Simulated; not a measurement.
## Run report: WH3Cl4OF, geometry relaxation (part 1 of 2)

The run: geometry relaxation of WH3Cl4OF. Method and program: RHF/def2-SVP.

The input holds or restrains some coordinates. It belongs to a series of runs on one base structure; here: pulled along the bonds that form and break, towards end A.

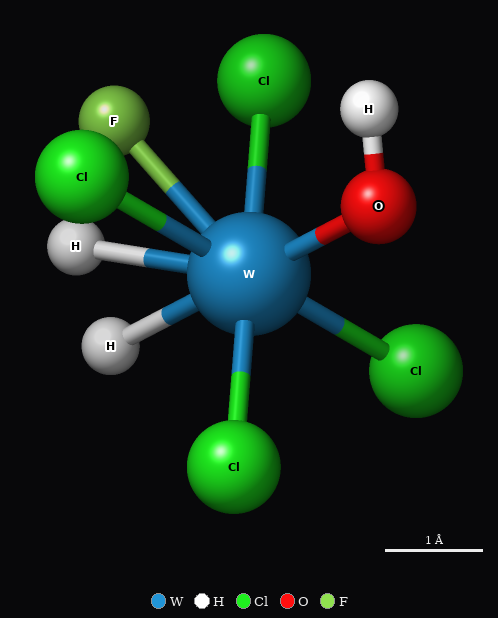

The structure as given in the input (ball-and-stick view, seen at a tilt). Sticks mark near contacts. Bond lengths as drawn: Cl–W 2.39 Å, F–W 2.15 Å, H–O 1.01 Å, H–W 2.07 to 2.17 Å and O–W 1.94 Å.

## Input file
```yaml
crystal:
  periodic: [false, false, false]
  atoms:
    - { symbol: W, position_ang: [0.0, 0.0, 0.0] }
    - { symbol: H, position_ang: [0.0, 0.0, 2.07] }
    - { symbol: Cl, position_ang: [2.39, 0.0, 0.0] }
    - { symbol: Cl, position_ang: [0.0, 2.39, 0.0] }
    - { symbol: Cl, position_ang: [-2.39, 0.0, 0.0] }
    - { symbol: Cl, position_ang: [0.0, -2.39, 0.0] }
    - { symbol: O, position_ang: [0.0, 0.0, -1.94] }
    - { symbol: H, position_ang: [0.5278, 0.7924, -2.2771] }
    - { symbol: F, position_ang: [1.4129, 1.4719, 0.6779] }
    - { symbol: H, position_ang: [0.7451, 0.7762, 1.879] }
basis:
  gaussian: { orbitals: def2-SVP }
hamiltonian:
  xc: hf
relax:
  f_tol: 0.15
  max_steps: 25
  restrain:
    - { distance: [0, 8], at: 3.05, k: 30.0 }
    - { distance: [9, 1], at: 1.86, k: 30.0 }
    - { distance: [0, 1], at: 1.72, k: 30.0 }
    - { distance: [9, 8], at: 0.92, k: 30.0 }
output:
  orbitals: {}
```

Run as:
```bash
dft run input.yaml --threads 4 --pin off --max-ram 5120MiB --backend cpu --events-out ev --progress --plain --runs-dir out
```

## Output
```
The last accepted step is kept in [file] (removed where the run ends without a failure and the disk answers)
Engine: dft, aarch64-unknown-linux-gnu
Functional definition: HF
  exchange = exact_x
  correlation = 0
1483 factors; integrals over basis functions are off by at most 2.8e-4 eV
mean field evaluation 1: about -56565.3568 eV, gradient 8.1e1 eV
mean field evaluation 2: about -56565.7615 eV, gradient 8.1e1 eV
mean field evaluation 4: about -56579.8901 eV, gradient 3.1e1 eV
mean field evaluation 8: about -56582.3109 eV, gradient 1.6e0 eV
mean field evaluation 16: about -56583.3367 eV, gradient 7.5e0 eV
mean field evaluation 32: about -56556.0063 eV, gradient 6.7e1 eV
mean field evaluation 64: about -56582.9651 eV, gradient 9.1e0 eV
mean field evaluation 96: about -56583.4813 eV, gradient 9.3e-1 eV
mean field evaluation 128: about -56582.2002 eV, gradient 8.3e-1 eV
mean field evaluation 160: about -56524.8169 eV, gradient 1.7e2 eV
mean field evaluation 192: about -56555.8613 eV, gradient 1.1e2 eV
mean field evaluation 224: about -56569.2654 eV, gradient 1.2e1 eV
mean field evaluation 256: about -56571.4445 eV, gradient 8.0e0 eV
mean field evaluation 288: about -56571.5476 eV, gradient 5.3e1 eV
mean field evaluation 320: about -56565.9451 eV, gradient 5.1e1 eV
mean field evaluation 352: about -56582.2197 eV, gradient 5.8e-1 eV
mean field evaluation 384: about -56577.2788 eV, gradient 6.1e0 eV
mean field evaluation 416: about -56577.3722 eV, gradient 9.7e0 eV
mean field evaluation 448: about -56574.8129 eV, gradient 2.9e1 eV
mean field evaluation 480: about -56574.6353 eV, gradient 1.4e1 eV
mean field -56583.54103507 eV, -2079.4067793371 hartree, gradient 2.6e-5 eV, S^2 0.000000; 3 other end points of the search recorded, 0 dependent functions left out
the calculation of the forces begins
reference -56583.54103507 eV, -2079.4067793371 hartree; 51, 51 occupied and 96, 96 virtual orbitals, 1483 factors
relax step   1: F+E_penalty+E_count = -56583.54103507 eV  Δ(F+E_penalty+E_count) = +0.000e0 eV  max|allowed force component| = 4.748e0 eV/Å  E_restraint = 28.59030034 eV  max|allowed force component, restraints' pulls added| = 2.388e1 eV/Å  Δτ_max = 0.0000 Å  (636 SCF iters, accepted)
  distance W 0 - F 8 = 2.1500 Å
  distance H 9 - H 1 = 1.0928 Å
  distance W 0 - H 1 = 2.0700 Å
  distance H 9 - F 8 = 1.5403 Å
these checks for a lower state are left out or cut short: starts, cluster_reference, orbital_swaps, neighbouring_geometries, increment
1483 factors; integrals over basis functions are off by at most 5.4e-4 eV
mean field evaluation 512: about -56581.1340 eV, gradient 1.8e2 eV
mean field -56583.37935535 eV, -2079.4008377171 hartree, gradient 5.7e-6 eV, S^2 0.000000; 0 other end points of the search recorded, 0 dependent functions left out
[... from here on the field's lines of each further geometry are left out, up to the last ...]
relax step   2: F+E_penalty+E_count = -56583.37935535 eV  Δ(F+E_penalty+E_count) = +1.617e-1 eV  max|allowed force component| = 4.023e0 eV/Å  E_restraint = 12.39643517 eV  max|allowed force component, restraints' pulls added| = 1.765e1 eV/Å  Δτ_max = 0.1949 Å  (156 SCF iters, accepted)
relax step   3: F+E_penalty+E_count = -56585.87754764 eV  Δ(F+E_penalty+E_count) = -2.498e0 eV  max|allowed force component| = 1.138e1 eV/Å  E_restraint = 3.53664844 eV  max|allowed force component, restraints' pulls added| = 1.868e1 eV/Å  Δτ_max = 0.1949 Å  (89 SCF iters, accepted)
relax step   4: F+E_penalty+E_count = -56589.32130592 eV  Δ(F+E_penalty+E_count) = -3.444e0 eV  max|allowed force component| = 5.282e0 eV/Å  E_restraint = 0.65983942 eV  max|allowed force component, restraints' pulls added| = 7.209e0 eV/Å  Δτ_max = 0.1961 Å  (54 SCF iters, accepted)
relax step   5: F+E_penalty+E_count = -56591.41829211 eV  Δ(F+E_penalty+E_count) = -2.097e0 eV  max|allowed force component| = 2.862e0 eV/Å  E_restraint = 0.03856649 eV  max|allowed force component, restraints' pulls added| = 2.688e0 eV/Å  Δτ_max = 0.1955 Å  (48 SCF iters, accepted)
relax step   6: F+E_penalty+E_count = -56592.78991069 eV  Δ(F+E_penalty+E_count) = -1.372e0 eV  max|allowed force component| = 1.552e0 eV/Å  E_restraint = 0.26684027 eV  max|allowed force component, restraints' pulls added| = 3.164e0 eV/Å  Δτ_max = 0.1949 Å  (49 SCF iters, accepted)
relax step   7: F+E_penalty+E_count = -56593.29292828 eV  Δ(F+E_penalty+E_count) = -5.030e-1 eV  max|allowed force component| = 1.366e0 eV/Å  E_restraint = 0.14879583 eV  max|allowed force component, restraints' pulls added| = 2.137e0 eV/Å  Δτ_max = 0.2000 Å  (50 SCF iters, accepted)
relax step   8: F+E_penalty+E_count = -56593.50653222 eV  Δ(F+E_penalty+E_count) = -2.136e-1 eV  max|allowed force component| = 1.080e0 eV/Å  E_restraint = 0.07007989 eV  max|allowed force component, restraints' pulls added| = 7.754e-1 eV/Å  Δτ_max = 0.2000 Å  (49 SCF iters, accepted)
relax step   9: F+E_penalty+E_count = -56593.59066256 eV  Δ(F+E_penalty+E_count) = -8.413e-2 eV  max|allowed force component| = 8.124e-1 eV/Å  E_restraint = 0.03606404 eV  max|allowed force component, restraints' pulls added| = 6.602e-1 eV/Å  Δτ_max = 0.1538 Å  (47 SCF iters, accepted)
relax step  10: F+E_penalty+E_count = -56593.66020994 eV  Δ(F+E_penalty+E_count) = -6.955e-2 eV  max|allowed force component| = 8.555e-1 eV/Å  E_restraint = 0.01558199 eV  max|allowed force component, restraints' pulls added| = 4.200e-1 eV/Å  Δτ_max = 0.1927 Å  (47 SCF iters, accepted)
relax step  11: F+E_penalty+E_count = -56593.77906410 eV  Δ(F+E_penalty+E_count) = -1.189e-1 eV  max|allowed force component| = 8.486e-1 eV/Å  E_restraint = 0.02028111 eV  max|allowed force component, restraints' pulls added| = 5.720e-1 eV/Å  Δτ_max = 0.1953 Å  (45 SCF iters, accepted)
relax step  12: F+E_penalty+E_count = -56593.90378334 eV  Δ(F+E_penalty+E_count) = -1.247e-1 eV  max|allowed force component| = 8.418e-1 eV/Å  E_restraint = 0.02042459 eV  max|allowed force component, restraints' pulls added| = 6.293e-1 eV/Å  Δτ_max = 0.2000 Å  (47 SCF iters, accepted)
relax step  13: F+E_penalty+E_count = -56594.02518687 eV  Δ(F+E_penalty+E_count) = -1.214e-1 eV  max|allowed force component| = 7.953e-1 eV/Å  E_restraint = 0.02196217 eV  max|allowed force component, restraints' pulls added| = 4.004e-1 eV/Å  Δτ_max = 0.1991 Å  (47 SCF iters, accepted)
relax step  14: F+E_penalty+E_count = -56594.09688058 eV  Δ(F+E_penalty+E_count) = -7.169e-2 eV  max|allowed force component| = 7.415e-1 eV/Å  E_restraint = 0.01812697 eV  max|allowed force component, restraints' pulls added| = 1.973e-1 eV/Å  Δτ_max = 0.1920 Å  (46 SCF iters, accepted)
relax step  15: F+E_penalty+E_count = -56594.10691002 eV  Δ(F+E_penalty+E_count) = -1.003e-2 eV  max|allowed force component| = 7.358e-1 eV/Å  E_restraint = 0.01725220 eV  max|allowed force component, restraints' pulls added| = 1.218e-1 eV/Å  Δτ_max = 0.0344 Å  (47 SCF iters, accepted)
relax step  16: F+E_penalty+E_count = -56594.08004199 eV  Δ(F+E_penalty+E_count) = +2.687e-2 eV  max|allowed force component| = 1.940e0 eV/Å  E_restraint = 0.03142417 eV  max|allowed force component, restraints' pulls added| = 2.492e0 eV/Å  Δτ_max = 0.1939 Å  (48 SCF iters, rejected (line search))
relax step  17: F+E_penalty+E_count = -56594.11777206 eV  Δ(F+E_penalty+E_count) = -1.086e-2 eV  max|allowed force component| = 8.169e-1 eV/Å  E_restraint = 0.01242153 eV  max|allowed force component, restraints' pulls added| = 7.719e-1 eV/Å  Δτ_max = 0.0947 Å  (48 SCF iters, accepted)
the calculation of the forces begins
reference -56594.13673600 eV, -2079.7961641644 hartree; 51, 51 occupied and 96, 96 virtual orbitals, 1485 factors
relax step  18: F+E_penalty+E_count = -56594.13673600 eV  Δ(F+E_penalty+E_count) = -1.896e-2 eV  max|allowed force component| = 7.190e-1 eV/Å  E_restraint = 0.01350796 eV  max|allowed force component, restraints' pulls added| = 1.307e-1 eV/Å  Δτ_max = 0.0997 Å  (46 SCF iters, accepted)
  distance W 0 - F 8 = 3.0564 Å
  distance H 9 - H 1 = 1.8709 Å
  distance W 0 - H 1 = 1.6943 Å
  distance H 9 - F 8 = 0.9110 Å
1485 factors; integrals over basis functions are off by at most 1.0e-3 eV
mean field evaluation 704: about -56594.1367 eV, gradient 6.5e-4 eV
```

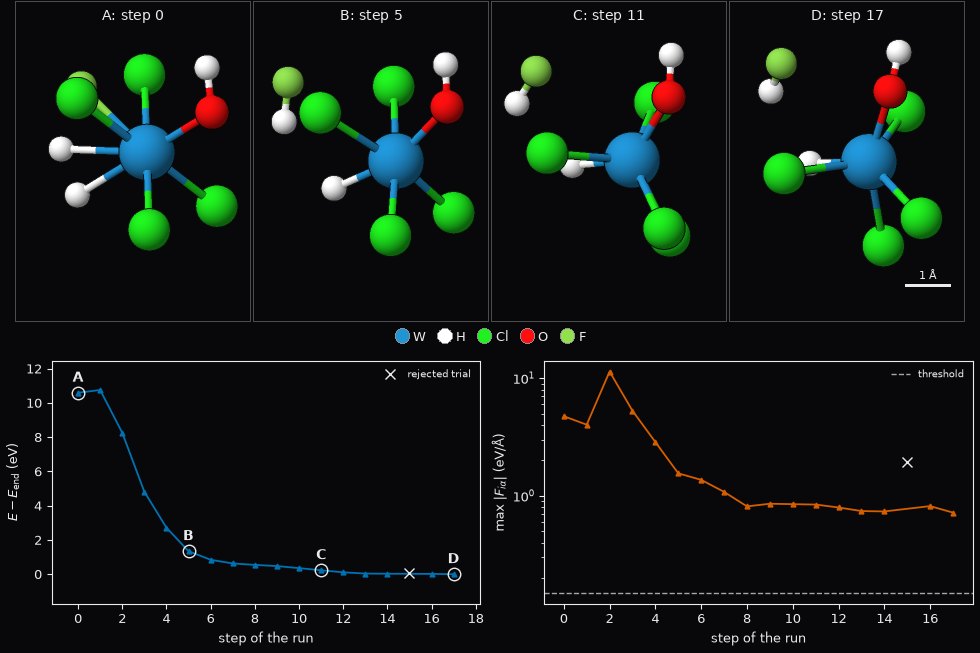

Frames of the restrained relaxation (ball-and-stick view, seen at a tilt) above the curves, on which the letters mark them (the first geometry is step 0 here and step 1 in the log).

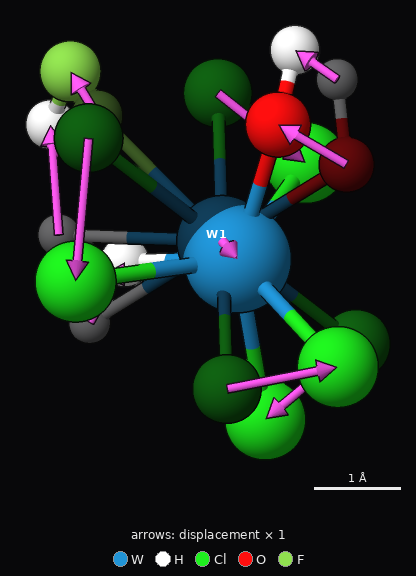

Start (faint) and end (solid) with the displacements as pink arrows, at true length (ball-and-stick view, seen at a tilt). The two geometries are laid on each other by the best rigid fit. The largest move after the best rigid fit is that of Cl3, 1.70 Å. Largest moves by element: Cl 1.70 Å, H 1.32 Å, O 0.94 Å, F 0.61 Å, W 0.32 Å. Distances before and after: W1–F9 2.150 → 3.056 Å, W1–H10 2.165 → 3.051 Å, F9–H10 1.540 → 0.911 Å, W1–H2 2.070 → 1.694 Å. New bonds form: F9–H10 (1.54 → 0.91 Å). Bonds break: W1–F9 (2.15 → 3.06 Å), W1–H10 (2.17 → 3.05 Å). Among the angles that change: Cl3–W1–Cl5 180.0° → 110.0°, Cl5–W1–O7 90.0° → 155.2°, H2–W1–O7 180.0° → 119.4°. Over 17 geometry steps the energy falls by 10.596 eV. The largest force component goes from 4.7 to 0.72 eV/Å. The line search rejected the trial step at point 15 (counted from 0) and went back. (Atoms are counted from 1 in the order of the input.)

```
mean field -56594.13673600 eV, -2079.7961641644 hartree, gradient 1.8e-5 eV, S^2 0.000000; 1 other end points of the search recorded, 0 dependent functions left out
the calculation of the forces begins
reference -56594.13673600 eV, -2079.7961641644 hartree; 51, 51 occupied and 96, 96 virtual orbitals, 1485 factors
Total energy: -56594.13673600 eV, -2079.7961641644 hartree
Atom 0 at    -0.136438    -0.268498    -0.118012 Å, force    -0.008775     0.201822     0.639990 eV/Å
Atom 1 at     0.134149     0.449307     1.392674 Å, force    -0.342193    -0.588884    -0.718973 eV/Å
Atom 2 at     1.677951    -1.308498     0.843265 Å, force     0.000946    -0.026120     0.003337 eV/Å
Atom 3 at    -1.144247     1.863843    -0.338410 Å, force     0.017510    -0.021143    -0.016949 eV/Å
Atom 4 at    -2.071094    -0.697632     1.147005 Å, force    -0.002557    -0.022753     0.000508 eV/Å
Atom 5 at    -0.714265    -2.264116    -1.144892 Å, force     0.000263     0.008167    -0.009329 eV/Å
Atom 6 at     0.797926     0.325100    -1.575733 Å, force    -0.045004     0.056784     0.062418 eV/Å
Atom 7 at     0.944167     1.170564    -1.982966 Å, force     0.010768    -0.036445    -0.039261 eV/Å
Atom 8 at     1.853121     1.896717     0.715697 Å, force    -0.083484     0.130716     0.406765 eV/Å
Atom 9 at     1.344531     1.873714     1.471172 Å, force     0.452525     0.297856    -0.328506 eV/Å
Dipole moment:     0.295161     0.439391    -0.031387 e Å
```

The run behind this (10 atoms in its input) took 54 s (wall time) on 4 threads of Arm Neoverse V2, with a peak memory of 0.55 GiB. The host was shared with other jobs. The program was a development build.
